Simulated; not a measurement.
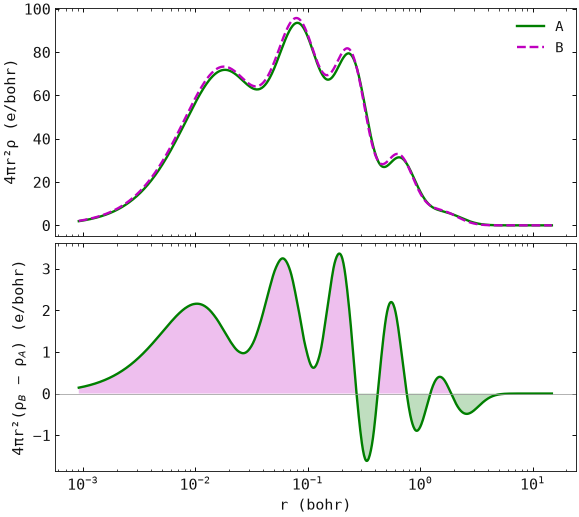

Two nuclei with the same 54 electrons, [Xe], were computed: Ba²⁺; Cs⁺. Computed with the in-house radial solver: scalar-relativistic Kohn-Sham, LDA (Slater exchange, VWN5 correlation), spin-unpolarised, spherical densities, finite nucleus.

The plot shows both radial densities and the radial density of run B less that of run A; on the logarithmic r axis, areas aren't charges.

Question: Assign A and B and describe the change of the density.

Answer: A is Cs⁺; B is Ba²⁺. B holds 1.2 electrons more than A where the difference is positive (most at r = 0.19 bohr) and 1.2 electrons fewer where it is negative (most at r = 0.33 bohr), with no net change. The larger nuclear charge draws every shell in.

Time and hardware: of two timed runs behind this, the shorter took 4.5 s of wall time and the longer 5.8 s, on one thread (processor not recorded).
